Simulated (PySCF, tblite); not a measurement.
**C5H11BF2Si2: geometry, infrared bands and NMR shifts**

What infrared bands and NMR shifts should C5H11BF2Si2 (`FB(F)[SiH2]C[SiH]1CC=CC1`) show?

Computed with tblite 0.8.0 and PySCF 2.14.0, with density-fitted response routines of our own, on a single molecule in the gas phase. Atoms are numbered from 0 throughout.

## 1. Starting geometry

21 atoms, charge 0, multiplicity 1; geometry from: force field or distance geometry start.

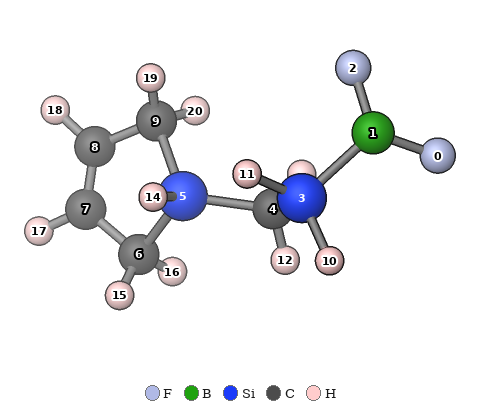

As it starts; fluorine light blue, boron green, silicon blue, carbon dark grey, hydrogen pink, atoms numbered.

## 2. Relaxing the molecule with GFN2-xTB

Job settings and geometry (Å):

```
{"job": {"kind": "relax", "xc": "GFN2-xTB", "basis": "xTB"}, "charge": 0, "multiplicity": 1}
F      4.665100     0.807400    -0.793000
B      3.788500     0.727300     0.360200
F      3.269000     1.999100     0.840900
Si     2.500100    -0.737200     0.402900
C      1.102900    -0.239700    -0.727500
Si    -0.466200    -0.390600     0.219500
C     -1.889400    -1.053600    -0.826300
C     -2.987200    -0.284900    -0.208700
C     -2.704100     0.797300     0.419100
C     -1.319300     1.246800     0.518400
H      3.190600    -1.966000    -0.080800
H      2.013300    -0.947800     1.794600
H      1.105000    -0.945300    -1.580200
H      1.319700     0.773900    -1.115500
H     -0.310800    -1.145900     1.465700
H     -1.943200    -2.147300    -0.584700
H     -1.720200    -0.845900    -1.893300
H     -4.042400    -0.667200    -0.307500
H     -3.521300     1.421800     0.905700
H     -1.029400     1.661200     1.505000
H     -1.029900     1.953500    -0.314700
```

Command:

```bash
$ OMP_NUM_THREADS=1 python probes_run.py task.json out
```

This one command runs all jobs of the session in turn.

The log of the run:

```text
step      E/eV     max force
  0    -828.71510    4.144
  1    -829.35922    2.953
  2    -829.62320    1.785
  3    -829.74411    1.148
  4    -829.86073    0.716
  5    -829.88969    0.571
  6    -829.94356    0.442
  7    -829.96011    0.470
  8    -829.98455    0.447
  9    -829.99617    0.340
 10    -830.00753    0.351
 11    -830.01809    0.277
 12    -830.02835    0.255
 13    -830.03649    0.178
 14    -830.04318    0.263
 15    -830.05023    0.292
 16    -830.05848    0.268
 17    -830.06743    0.257
 18    -830.07525    0.205
 19    -830.08067    0.165
 20    -830.08429    0.157
 21    -830.08728    0.169
 22    -830.09005    0.141
 23    -830.09260    0.125
 24    -830.09517    0.149
 25    -830.09806    0.168
 26    -830.10103    0.139
 27    -830.10336    0.099
 28    -830.10498    0.086
 29    -830.10656    0.090
 30    -830.10866    0.120
 31    -830.11148    0.148
 32    -830.11493    0.204
 33    -830.11870    0.206
 34    -830.12260    0.173
 35    -830.12616    0.167
 36    -830.12874    0.088
 37    -830.13031    0.073
 38    -830.13139    0.069
 39    -830.13250    0.096
 40    -830.13378    0.089
 41    -830.13490    0.075
 42    -830.13559    0.046
 43    -830.13600    0.048
 44    -830.13643    0.064
 45    -830.13712    0.098
 46    -830.13808    0.107
 47    -830.13902    0.071
 48    -830.13971    0.049
 49    -830.14028    0.048
 50    -830.14106    0.076
 51    -830.14229    0.094
 52    -830.14384    0.095
 53    -830.14523    0.070
 54    -830.14617    0.056
 55    -830.14682    0.073
 56    -830.14754    0.064
 57    -830.14838    0.072
 58    -830.14929    0.093
 59    -830.15023    0.095
 60    -830.15126    0.103
 61    -830.15234    0.102
 62    -830.15328    0.089
 63    -830.15389    0.066
 64    -830.15447    0.057
 65    -830.15506    0.063
 66    -830.15590    0.066
 67    -830.15674    0.066
 68    -830.15784    0.065
 69    -830.15891    0.078
 70    -830.15996    0.070
 71    -830.16089    0.069
 72    -830.16183    0.076
 73    -830.16296    0.078
 74    -830.16438    0.079
 75    -830.16486    0.125
 76    -830.16684    0.089
 77    -830.16767    0.057
 78    -830.16882    0.056
 79    -830.16949    0.077
 80    -830.17136    0.117
 81    -830.17295    0.104
 82    -830.17466    0.077
 83    -830.17552    0.075
 84    -830.17638    0.077
 85    -830.17732    0.079
 86    -830.17738    0.119
 87    -830.17879    0.059
 88    -830.17934    0.051
 89    -830.18029    0.057
 90    -830.18085    0.063
 91    -830.18174    0.055
 92    -830.18239    0.050
 93    -830.18297    0.049
 94    -830.18348    0.046
 95    -830.18414    0.056
 96    -830.18496    0.066
 97    -830.18594    0.069
 98    -830.18690    0.063
 99    -830.18745    0.081
100    -830.18810    0.058
101    -830.18848    0.045
102    -830.18907    0.042
103    -830.18937    0.038
104    -830.18971    0.029
105    -830.18988    0.031
106    -830.19004    0.029
107    -830.19028    0.037
108    -830.19062    0.034
109    -830.19095    0.035
110    -830.19120    0.037
111    -830.19144    0.035
112    -830.19182    0.049
113    -830.19246    0.077
114    -830.19342    0.089
115    -830.19459    0.090
116    -830.19563    0.112
117    -830.19657    0.067
118    -830.19743    0.069
119    -830.19846    0.063
120    -830.19926    0.076
121    -830.20032    0.087
122    -830.20131    0.084
123    -830.20270    0.082
124    -830.20416    0.127
125    -830.20662    0.117
126    -830.20996    0.175
127    -830.21353    0.144
128    -830.21575    0.136
129    -830.21781    0.191
130    -830.22113    0.143
131    -830.22429    0.162
132    -830.22767    0.142
133    -830.23070    0.231
134    -830.23463    0.120
135    -830.23846    0.134
136    -830.23967    0.105
137    -830.24105    0.083
138    -830.24215    0.108
139    -830.24320    0.092
140    -830.24443    0.083
141    -830.24558    0.077
142    -830.24686    0.084
143    -830.24800    0.071
144    -830.24875    0.080
145    -830.24951    0.057
146    -830.25014    0.052
147    -830.25065    0.043
148    -830.25111    0.040
149    -830.25160    0.036
150    -830.25192    0.042
151    -830.25221    0.038
152    -830.25249    0.035
153    -830.25274    0.032
154    -830.25290    0.028
155    -830.25303    0.025
156    -830.25317    0.026
157    -830.25334    0.029
158    -830.25355    0.027
159    -830.25376    0.028
160    -830.25395    0.030
161    -830.25411    0.031
162    -830.25425    0.036
163    -830.25437    0.035
164    -830.25451    0.041
165    -830.25469    0.036
166    -830.25489    0.030
167    -830.25508    0.027
168    -830.25525    0.031
169    -830.25543    0.030
170    -830.25564    0.039
171    -830.25590    0.040
172    -830.25617    0.036
173    -830.25639    0.038
174    -830.25657    0.030
175    -830.25671    0.026
176    -830.25681    0.023
177    -830.25689    0.023
178    -830.25696    0.024
179    -830.25704    0.021
180    -830.25711    0.017
181    -830.25717    0.016
182    -830.25723    0.016
183    -830.25728    0.016
184    -830.25732    0.018
185    -830.25736    0.017
186    -830.25740    0.016
187    -830.25746    0.021
188    -830.25753    0.021
189    -830.25760    0.024
190    -830.25766    0.022
191    -830.25772    0.013
192    -830.25778    0.018
193    -830.25784    0.018
194    -830.25790    0.025
195    -830.25796    0.022
196    -830.25803    0.019
197    -830.25812    0.025
198    -830.25822    0.033
199    -830.25833    0.033
200    -830.25845    0.025
201    -830.25856    0.024
202    -830.25866    0.027
203    -830.25878    0.029
204    -830.25890    0.025
205    -830.25900    0.024
206    -830.25908    0.026
207    -830.25916    0.025
208    -830.25926    0.025
209    -830.25937    0.021
210    -830.25946    0.021
211    -830.25952    0.022
212    -830.25959    0.023
213    -830.25968    0.018
214    -830.25979    0.018
215    -830.25989    0.021
216    -830.26000    0.025
217    -830.26015    0.030
218    -830.26038    0.035
219    -830.26067    0.042
220    -830.26100    0.046
221    -830.26132    0.059
222    -830.26173    0.051
223    -830.26219    0.093
224    -830.26292    0.083
225    -830.26362    0.134
226    -830.26429    0.059
227    -830.26477    0.156
228    -830.26547    0.108
229    -830.26632    0.082
230    -830.26696    0.109
231    -830.26755    0.068
232    -830.26796    0.151
233    -830.26874    0.074
234    -830.26940    0.102
235    -830.27031    0.102
236    -830.27113    0.101
237    -830.27205    0.091
238    -830.27053    0.350
239    -830.27330    0.086
240    -830.27401    0.070
241    -830.27566    0.153
242    -830.27411    0.522
243    -830.27862    0.080
244    -830.27980    0.109
245    -830.27914    0.479
246    -830.28266    0.070
247    -830.28383    0.108
248    -830.28351    0.470
249    -830.28650    0.099
250    -830.28750    0.124
251    -830.28936    0.219
252    -830.29104    0.199
253    -830.29408    0.070
254    -830.29422    0.290
255    -830.29595    0.153
256    -830.29674    0.113
257    -830.29761    0.084
258    -830.29843    0.099
259    -830.29911    0.064
260    -830.29970    0.074
261    -830.30031    0.061
262    -830.30091    0.078
263    -830.30119    0.046
264    -830.30142    0.031
265    -830.30165    0.048
266    -830.30188    0.036
267    -830.30208    0.028
268    -830.30223    0.029
269    -830.30241    0.028
270    -830.30260    0.026
271    -830.30273    0.023
272    -830.30287    0.020
273    -830.30299    0.019
274    -830.30308    0.018
275    -830.30316    0.019
276    -830.30323    0.020
277    -830.30330    0.016
278    -830.30336    0.013
279    -830.30341    0.013
280    -830.30345    0.010
```

Hardware: 1 thread of Arm Neoverse V1, shared host.

Step by step: (not every step is listed)

```csv
step,energy from step 0 (eV),largest force (eV/Å)
0,0.0000,4.1443
1,-0.6441,2.9533
2,-0.9081,1.7848
3,-1.0290,1.1483
4,-1.1456,0.7158
5,-1.1746,0.5707
6,-1.2285,0.4420
7,-1.2450,0.4702
8,-1.2695,0.4469
34,-1.4075,0.1731
60,-1.4362,0.1026
86,-1.4623,0.1193
112,-1.4767,0.0491
138,-1.5271,0.1076
164,-1.5394,0.0413
190,-1.5426,0.0222
216,-1.5449,0.0249
242,-1.5590,0.5224
268,-1.5871,0.0286
275,-1.5881,0.0186
276,-1.5881,0.0205
277,-1.5882,0.0158
278,-1.5883,0.0130
279,-1.5883,0.0135
280,-1.5883,0.0096
```

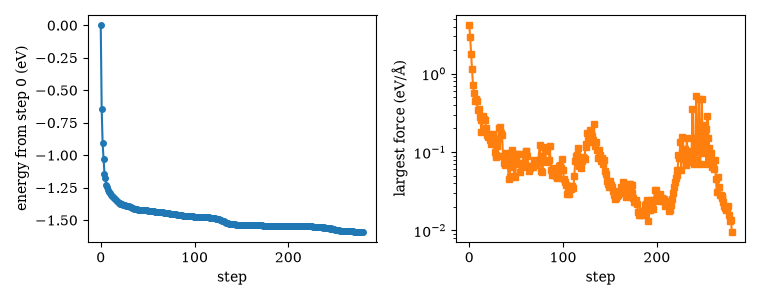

Energy and largest force along the relaxation.

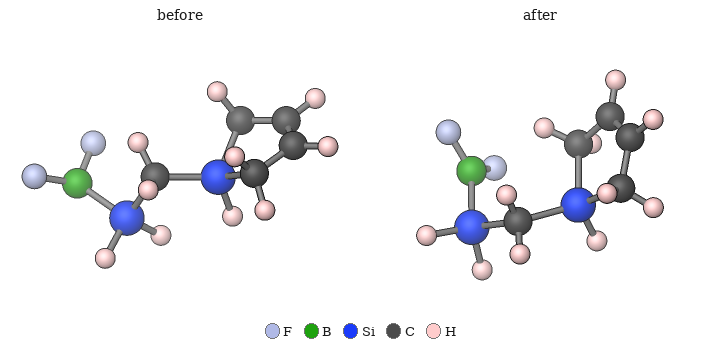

The geometry before (left) and after (right).

Close pairs (by a distance rule), those that changed most:

```csv
bond,before (Å),after (Å),change (Å)
B1–F2,1.455,1.323,-0.133
F0–B1,1.451,1.323,-0.128
C4–Si5,1.839,1.904,+0.065
C8–H18,1.138,1.081,-0.057
C7–H17,1.127,1.081,-0.046
Si3–C4,1.865,1.909,+0.044
C8–C9,1.459,1.500,+0.040
C7–C8,1.283,1.322,+0.039
```

The final coordinates are the input of the step that follows.

## 3. Infrared spectrum with GFN2-xTB

Job settings and geometry (Å):

```
{"job": {"kind": "ir", "xc": "GFN2-xTB", "basis": "xTB"}, "charge": 0, "multiplicity": 1}
F      2.826506     2.285956    -0.161501
B      2.589478     1.275835     0.659281
F      2.281458     1.698225     1.874148
Si     2.700549    -0.637036     0.157843
C      1.055739    -1.208021    -0.623853
Si    -0.488186    -0.792694     0.409455
C     -2.128820    -1.074343    -0.529904
C     -2.703969     0.302701    -0.681351
C     -2.053344     1.332895    -0.169443
C     -0.756265     1.092013     0.543343
H      3.780122    -0.907671    -0.808727
H      2.967691    -1.501988     1.317350
H      1.103167    -2.280823    -0.797034
H      0.956510    -0.744600    -1.606336
H     -0.455241    -1.466570     1.716107
H     -2.830648    -1.705660     0.016535
H     -2.006057    -1.536956    -1.510795
H     -3.642055     0.412467    -1.207006
H     -2.420266     2.346821    -0.245397
H     -0.825123     1.448668     1.571660
H      0.039833     1.677724     0.075155
```

The log of the run:

```text
mode    cm-1     km/mol
  1      17.5      0.06
  2      38.6      0.29
  3      51.1      0.10
  4      55.2      1.23
  5      92.8      2.57
  6     103.3      0.36
  7     185.9      2.68
  8     188.2      2.87
  9     212.7      3.40
 10     349.7      0.72
 11     354.2     23.83
 12     403.0     39.85
 13     417.6     17.08
 14     458.0     54.97
 15     568.5      1.01
 16     574.2      7.43
 17     582.9     47.93
 18     600.7     63.18
 19     625.5     15.38
 20     646.2      9.79
 21     681.7    160.62
 22     700.0    115.50
 23     716.5     84.37
 24     744.3     31.63
 25     753.9     87.80
 26     801.4    227.25
 27     806.0     27.86
 28     815.6    202.48
 29     840.2    134.59
 30     902.7      0.00
 31     982.3      4.99
 32    1006.2      4.72
 33    1022.8     12.20
 34    1089.1      0.99
 35    1111.4     15.59
 36    1118.9     73.07
 37    1135.2     17.53
 38    1208.4    272.48
 39    1222.0    177.69
 40    1233.1      1.55
 41    1247.8     25.59
 42    1317.4     12.98
 43    1442.7      1.21
 44    1464.8      0.81
 45    1467.4      7.95
 46    1717.3     22.74
 47    2184.0    305.61
 48    2204.2    162.04
 49    2216.4    538.91
 50    2934.8     68.18
 51    2957.4     35.92
 52    2969.5     24.56
 53    2981.0     28.88
 54    2983.4     27.02
 55    3004.7     22.15
 56    3055.7     27.38
 57    3072.1    112.97
```

Which atoms move in the most intense modes:

```csv
cm⁻¹,km/mol,atoms
682,160.6,"H14 22 %, H10 15 %, H18 10 %, H17 10 %"
801,227.2,"H10 33 %, H11 32 %"
816,202.5,"C9 19 %, Si5 14 %, C6 12 %, H10 11 %"
1208,272.5,"B1 71 %, F2 15 %, F0 13 %"
1222,177.7,"B1 69 %, F0 16 %, F2 14 %"
2184,305.6,H10 86 %
2204,162.0,"H14 71 %, H11 18 %"
2216,538.9,"H11 73 %, H14 22 %"
```

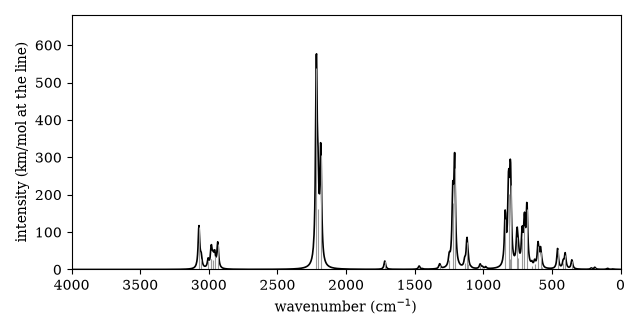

The infrared spectrum from these modes, unscaled. Lines are broadened to a width of 14 cm⁻¹ (Lorentzian).

## 4. Shielding tensors: PBE0/pcSseg-1

Same as in step 3 but for these lines:

```diff
@@ -1,2 +1,2 @@
-{"job": {"kind": "ir", "xc": "GFN2-xTB", "basis": "xTB"}, "charge": 0, "multiplicity": 1}
+{"job": {"kind": "nmr", "xc": "PBE0", "basis": "pcSseg-1"}, "charge": 0, "multiplicity": 1}
 F      2.826506     2.285956    -0.161501
```

With the program's defaults for keys left out, this is: GIAO PBE0/pcSseg-1 NMR shielding, non-relativistic, gas phase.

The log of the run:

```text
coarse grid: 18760 points
cycle   1  E = -999.8328161350  dE =  1.053e+00  |g| = 7.677e-01  |ddm| = 4.188e+00
cycle   2  E = -999.7454650537  dE =  8.735e-02  |g| = 1.061e+00  |ddm| = 1.177e+00
cycle   3  E = -999.9508814849  dE = -2.054e-01  |g| = 6.565e-02  |ddm| = 6.984e-01
cycle   4  E = -999.9515042686  dE = -6.228e-04  |g| = 3.272e-02  |ddm| = 6.849e-02
cycle   5  E = -999.9517246000  dE = -2.203e-04  |g| = 6.703e-03  |ddm| = 3.000e-02
cycle   6  E = -999.9517354721  dE = -1.087e-05  |g| = 2.012e-03  |ddm| = 9.543e-03
cycle   7  E = -999.9517363761  dE = -9.039e-07  |g| = 7.172e-04  |ddm| = 2.334e-03
final grid: 173400 points
cycle   8  E = -1000.0190746957  dE = -6.558e-05  |g| = 8.371e-03  |ddm| = 2.951e-02
cycle   9  E = -1000.0190661654  dE =  8.530e-06  |g| = 1.015e-02  |ddm| = 1.609e-02
cycle  10  E = -1000.0190923034  dE = -2.614e-05  |g| = 7.284e-04  |ddm| = 9.040e-03
cycle  11  E = -1000.0190923920  dE = -8.852e-08  |g| = 4.329e-04  |ddm| = 1.031e-03
cycle  12  E = -1000.0190924386  dE = -4.660e-08  |g| = 8.777e-05  |ddm| = 4.226e-04
cycle  13  E = -1000.0190924404  dE = -1.844e-09  |g| = 2.641e-05  |ddm| = 1.054e-04
cycle  14  E = -1000.0190924405  dE = -1.480e-10  |g| = 7.576e-06  |ddm| = 2.796e-05
converged SCF energy = -1000.0190924405

GIAO shielding tensors (ppm)
atom      isotropic    diamagn.    paramagn.     s11        s22        s33       span
  0 F      193.558     467.247    -273.689    -18.565    256.010    343.228    361.793
  1 B       69.349     195.846    -126.497     37.044     84.058     86.946     49.902
  2 F      188.947     468.644    -279.697    -27.606    253.751    340.696    368.302
  3 Si     438.362     880.311    -441.949    415.509    438.542    461.035     45.525
  4 C      195.628     259.460     -63.832    188.445    197.990    200.450     12.005
  5 Si     354.427     882.433    -528.006    309.769    372.179    381.333     71.564
  6 C      164.886     255.583     -90.697    152.274    157.805    184.578     32.304
  7 C       48.177     255.915    -207.738    -60.749     65.383    139.899    200.649
  8 C       48.901     254.829    -205.928    -59.716     66.492    139.928    199.644
  9 C      165.128     256.677     -91.549    151.594    157.106    186.682     35.088
 10 H       27.682      27.481       0.202     24.069     25.051     33.927      9.857
 11 H       27.888      28.412      -0.524     24.779     25.515     33.370      8.590
 12 H       31.554      31.323       0.231     25.548     29.101     40.013     14.465
 13 H       31.897      34.414      -2.517     26.961     30.095     38.635     11.674
 14 H       26.993      30.912      -3.919     23.617     25.233     32.129      8.512
 15 H       29.865      30.476      -0.610     25.313     27.295     36.988     11.675
 16 H       30.162      32.178      -2.016     25.764     28.540     36.183     10.419
 17 H       25.621      29.964      -4.343     23.151     26.213     27.499      4.348
 18 H       25.619      30.552      -4.933     23.016     26.683     27.158      4.142
 19 H       29.844      32.673      -2.830     25.123     28.366     36.042     10.920
 20 H       30.579      36.179      -5.600     25.134     29.279     37.324     12.190
```

Wall time 65 s (1 thread of Arm Neoverse V1, shared host); peak memory 1.1 GiB.

Shifts follow as δ = σ(reference) − σ, with reference shieldings (ppm) from runs at the same level and on the same kind of geometry: 1H TMS 31.72, 13C TMS 186.9, 29Si TMS 349.2, 19F CFCl3 170.9, 11B BF3·OEt2 100.1. The references are single molecules in the gas phase, so shifts against H2O, NH3, PH3, H3PO4 or CFCl3 are not on the usual liquid scales and can be off by tens of ppm. Atoms listed in one row are averaged.

```csv
atoms,environment,σ (ppm),δ (ppm),δ scaled to CDCl3
"C7, C8",alkene CH,48.5,138.4,133.1
"C6, C9",allylic sp3 CH2 bonded to Si,165.0,21.9,19.5
C4,sp3 CH2 bonded to 2 Si,195.6,-8.7,-10.4
"H17, H18",hydrogen on an alkene CH,25.62,6.10,5.85
H14,"hydrogen on a silicon bonded to 3 C, in a 5-membered ring",26.99,4.72,–
"H10, H11","hydrogen on a silicon bonded to C, B",27.79,3.93,–
"H15, H19",hydrogen on an allylic sp3 CH2 bonded to Si,29.85,1.86,1.86
"H16, H20",hydrogen on an allylic sp3 CH2 bonded to Si,30.37,1.35,1.37
"H12, H13",hydrogen on an sp3 CH2 bonded to 2 Si,31.73,-0.01,0.10
"F0, F2",fluorine bonded to B,191.3,-20.3,–
B1,"boron bonded to 2 F, Si",69.3,30.7,–
Si5,"silicon bonded to 3 C, H, in a 5-membered ring",354.4,-5.3,–
Si3,"silicon bonded to C, B, 2 H",438.4,-89.2,–
```

The scaled column applies a straight-line fit of computed shieldings to shifts measured in CDCl3, and one for carbons that bear F (root-mean-square error 0.16 ppm for H, 1.9 ppm for C).

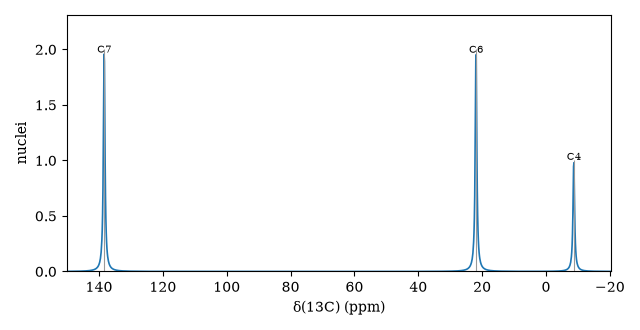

13C lines at the computed shifts, without couplings. Lines are broadened to a width of 0.59 ppm (Lorentzian).

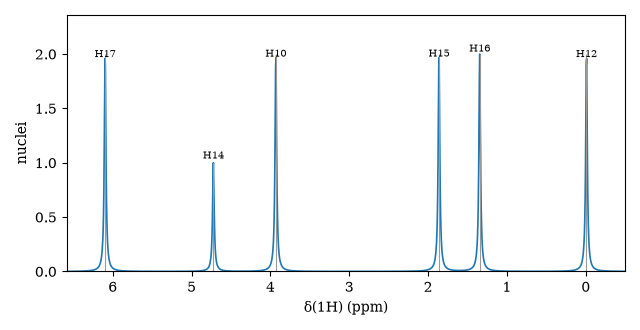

1H lines at the computed shifts, without couplings. Lines are broadened to a width of 0.02 ppm (Lorentzian).

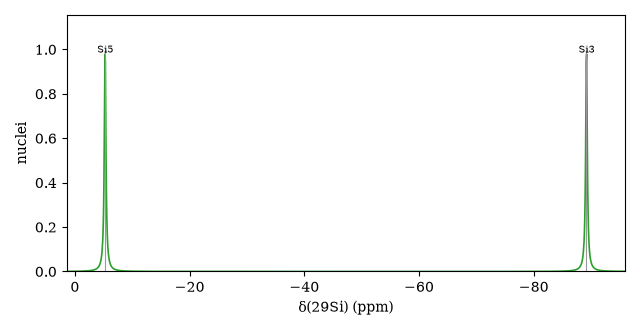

29Si lines at the computed shifts, without couplings. Lines are broadened to a width of 0.34 ppm (Lorentzian).

Charges from the same density, by scheme (e):

```csv
atoms,Mulliken,IAO,Hirshfeld,ESP fit
"F0, F2",-0.28,-0.30,-0.14,-0.28
B1,0.53,0.47,0.22,0.58
Si3,0.36,0.56,0.27,0.15
C4,-0.86,-0.81,-0.24,-0.52
Si5,0.90,0.89,0.37,0.34
"C6, C9",-0.54,-0.55,-0.17,-0.04
"C7, C8",-0.15,-0.15,-0.05,-0.22
```

ESP fit charges:

F0 -0.27; B1 0.58; F2 -0.30; Si3 0.15; C4 -0.52; Si5 0.34; C6 -0.14; C7 -0.11; C8 -0.33; C9 0.05; H10 -0.07; H11 -0.06; H12 0.18; H13 0.16; H14 -0.10; H15 0.07; H16 0.05; H17 0.11; H18 0.15; H19 0.03; H20 0.03

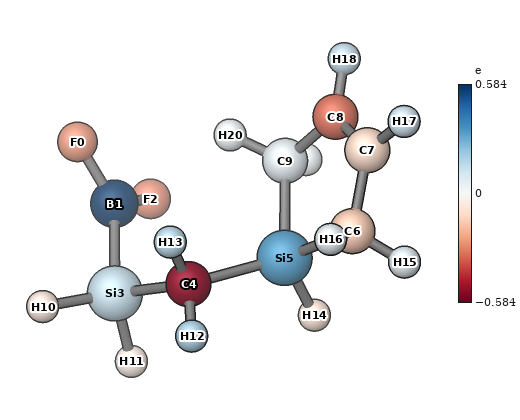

ESP fit charges, as colours on the atoms.

Mayer bond orders: F0–B1 1.09, B1–F2 1.09, B1–Si3 0.94, Si3–C4 0.93, C4–Si5 0.93, Si5–C6 0.89, C6–C7 1.04, C7–C8 1.92, C8–C9 1.05, C9–Si5 0.89.

Ring of atoms Si5, C6, C7, C8, C9: NICS(0) -1.9, NICS(1) -2.8, NICS(1)zz -1.6 ppm (means of both faces).

## 5. Summary of results

```
                                                                 quantity                                    value
                                strongest single infrared mode (GFN2-xTB)                    2216 cm⁻¹, 539 km/mol
                                             zero-point energy (GFN2-xTB)                            92.4 kcal/mol
  13C shifts against TMS (PBE0/pcSseg-1, means over atoms taken as alike)                    138.4, 21.9, -8.7 ppm
   1H shifts against TMS (PBE0/pcSseg-1, means over atoms taken as alike)  6.10, 4.72, 3.93, 1.86, 1.35, -0.01 ppm
19F shifts against CFCl3 (PBE0/pcSseg-1, means over atoms taken as alike)                                -20.3 ppm
                              11B shifts against BF3·OEt2 (PBE0/pcSseg-1)                                 30.7 ppm
                                  29Si shifts against TMS (PBE0/pcSseg-1)                          -5.3, -89.2 ppm
```

In words: Relaxing lowered the energy by 1.588 eV in 280 steps; the close pair that moved most is B1–F2, from 1.455 to 1.323 Å. No mode is imaginary among the 57: a minimum at this level. The strongest single mode, at 2216 cm⁻¹, moves mainly H11. Unscaled tight-binding wavenumbers are off by several per cent, some by more. Its intensities can rank the bands wrongly. At PBE0/pcSseg-1: The widest tensor belongs to F0, F2: span 365 ppm, with a paramagnetic part of -277 ppm.
